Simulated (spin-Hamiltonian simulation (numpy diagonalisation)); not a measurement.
# Energy levels of Mn²⁺ in a magnetic field

Levels of a spin Hamiltonian for Mn²⁺ with the field along z. Spin S = 5/2; g = 2.0041; D = 61.1 MHz; E = 17.1 MHz.

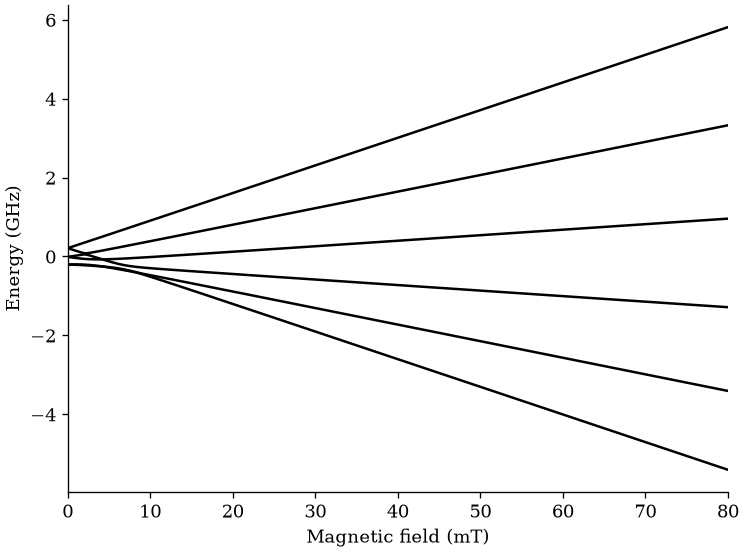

The diagram has 6 levels: 2S + 1 = 6 for the electron spin; the nucleus is left out. At zero field they fall into three groups between 0 and 415 MHz above the lowest. The splitting is the zero-field splitting of the electron spin. No allowed transition of 9.5 GHz occurs in this range of field. Several levels cross or nearly cross as the Zeeman energy overtakes the zero-field splitting.

Values given without a source come from calculations.
